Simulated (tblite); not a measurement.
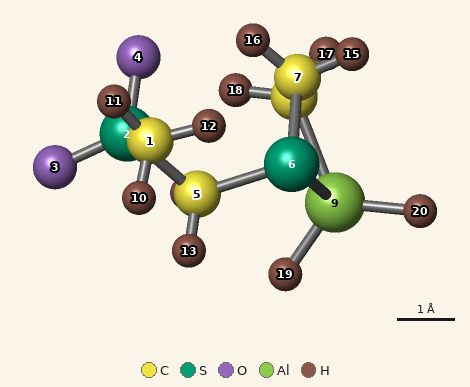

**Figure 1.** The structure (ball-and-stick view, seen at a tilt; atoms are numbered from 1 in the order of the input). Sticks mark near contacts. Bond lengths as drawn: Al–C 2.02 Å, Al–H 1.55 to 1.56 Å, Al–S 2.52 Å, C–C 1.54 Å, C–H 1.08 to 1.10 Å, C–S 1.80 to 1.83 Å and O–S 1.43 to 1.44 Å.

## Frequency calculation, with input and output: C4H11AlO2S2

The run: frequency calculation of C4H11AlO2S2. Method and program: GFN2-xTB harmonic vibrations, gas phase (tblite 0.8.0).

It belongs to a series of runs on one base structure; here: H on C replaced by SO2CH3.

## Input
```
{"job": {"kind": "ir", "xc": "GFN2-xTB", "basis": "xTB"}, "charge": 0, "multiplicity": 1}
C      2.967773    -0.347140     0.000080
S      1.535764    -0.847550    -0.984340
O      1.924553    -0.961987    -2.359711
O      0.923770    -1.990292    -0.366100
C      0.392647     0.578705    -0.866605
S     -0.010876     0.949600     0.843635
C     -1.113244    -0.460216     1.244195
C     -2.401271    -0.361666     0.414004
Al    -2.338644     1.642353     0.165785
H      3.445847     0.482617    -0.502384
H      3.634008    -1.199304     0.048942
H      2.622757    -0.072433     0.988172
H      0.909990     1.429917    -1.298914
H     -0.505254     0.349671    -1.444957
H     -1.307362    -0.332121     2.309345
H     -0.537637    -1.371318     1.086365
H     -3.211820    -0.825339     0.990512
H     -2.295803    -0.994136    -0.480647
H     -1.988364     2.318950    -1.193507
H     -2.651981     2.525089     1.403092
```

The first line tells a small driver script what to run in tblite; the rest is the geometry in Å.

Machine: 1 CPU thread, shared host.

Launch command:
```bash
OMP_NUM_THREADS=1 python <driver script> task.json out
```

## Output
```
mode    cm-1     km/mol
  1      32.3      3.70
  2      59.5      5.06
  3      99.0      2.30
  4     110.5      1.75
  5     134.8      4.58
  6     175.0      6.02
  7     201.9      1.63
  8     234.8      4.05
  9     264.2      5.26
 10     280.4      4.44
 11     292.6      7.21
 12     325.3      4.31
 13     366.7      6.78
 14     394.8     78.62
 15     426.3      1.20
 16     470.7     76.13
 17     542.9    119.10
 18     592.0     74.99
 19     606.8    222.00
 20     642.7     38.65
 21     672.4    184.93
 22     707.4     15.94
 23     748.3    283.22
 24     754.3    162.41
 25     772.7    148.51
 26     825.9      3.73
 27     854.2     65.81
 28     863.1     24.25
 29     989.7     11.80
 30     992.2      3.56
 31    1068.9     18.69
 32    1096.1     30.45
 33    1106.2     22.38
 34    1132.4    277.67
 35    1209.3      1.65
 36    1229.7     16.57
 37    1264.7    456.00
 38    1267.1     56.95
 39    1358.5      8.59
 40    1413.3      8.17
 41    1424.0      9.42
 42    1425.0      6.70
 43    1457.7      4.73
 44    1716.8    275.74
 45    1752.9    300.71
 46    2868.8     27.77
 47    2912.1     10.88
 48    2923.1      0.35
 49    2990.8      6.76
 50    2998.5      2.21
 51    3023.9      0.07
 52    3067.9      1.57
 53    3084.1      0.72
 54    3093.9      1.45
```

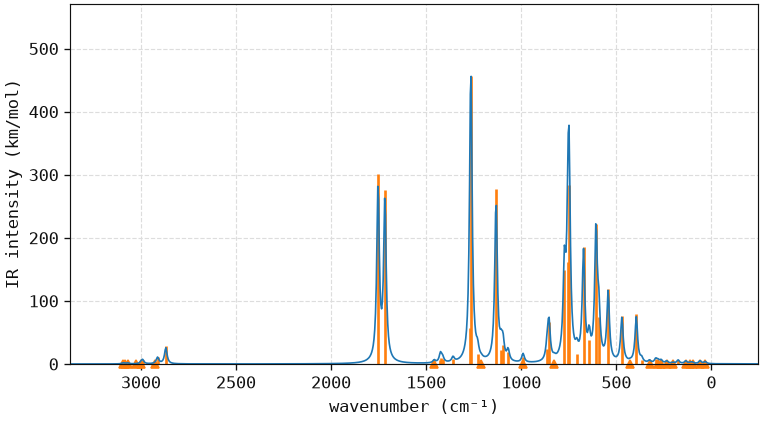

**Figure 2.** Harmonic infrared spectrum, unscaled: sticks (degenerate modes added up, dark ones marked on the axis) with a Lorentzian envelope of 16 cm⁻¹ full width, scaled to the tallest stick. 54 modes from 32 to 3094 cm⁻¹, none imaginary. The strongest line is at 1265 cm⁻¹ (456 km/mol).

## Results in brief

| quantity | value |
| --- | --- |
| outcome | converged |
| total energy | −811.9665 eV |
| zero-point energy | 87.6590 kcal/mol |
| wall time | 2 s |
| peak memory | 0.18 GiB |

Hardware: one thread of Arm Neoverse N1. The machine was shared with other jobs.
